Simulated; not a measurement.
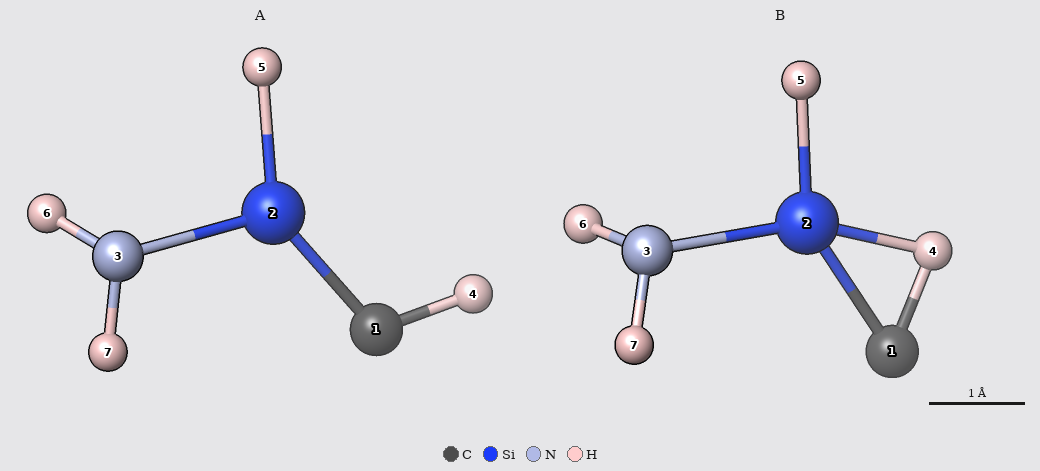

Two geometries of CH$_{4}$NSi (charge −1), drawn at one scale. One is the start of a relaxation, the other its converged end. The picture is a ball-and-stick view, seen at a tilt.

Computed with RKS r2SCAN/def2-SVP. Set-up: no spin polarisation; force threshold 0.02 eV/Å; at most 50 steps.

Which of the two is the end point?

Answer. Structure A is the relaxed one. The run prepares an end point of a later path (hydrogen shift) calculation, from a guessed geometry. The energy falls by 1.848 eV in 10 accepted moves (11 points after the start). Largest force component: 4.8 eV/Å at the start, 0.012 eV/Å at the end. The line search rejected the trial step at point 7 of the run. The atom that moves furthest after the best rigid fit is H4 (0.81 Å). Largest moves by element: H 0.81 Å, C 0.27 Å, Si 0.18 Å, N 0.13 Å. Among the contacts that change: Si2–H4 1.440 → 2.390 Å, C1–H4 1.146 → 1.115 Å, Si2–H5 1.524 → 1.546 Å, C1–Si2 1.724 → 1.711 Å. Bonds break: Si2–H4 (1.44 → 2.39 Å). Among the angles between lasting bonds that change: Si2–C1–H4 56.0° → 113.8°, C1–Si2–H5 148.5° → 142.0°, N3–Si2–H5 93.9° → 98.8°. Groups turn about Si2–N3 by about 20°.

Limits of the set-up: the basis has no diffuse functions, which an anion needs.

Timing: the r2SCAN/def2-SVP relaxation behind this (7 atoms in its input) took 35 s of wall time on one thread of Arm Neoverse V2, with a peak memory of 0.13 GiB. The command was `dft run input.yaml --threads 1 --pin off --max-ram 2048MiB --backend cpu --events-out ev --progress --plain --runs-dir out`. The host was shared, so the time is rough. The program was a development build.
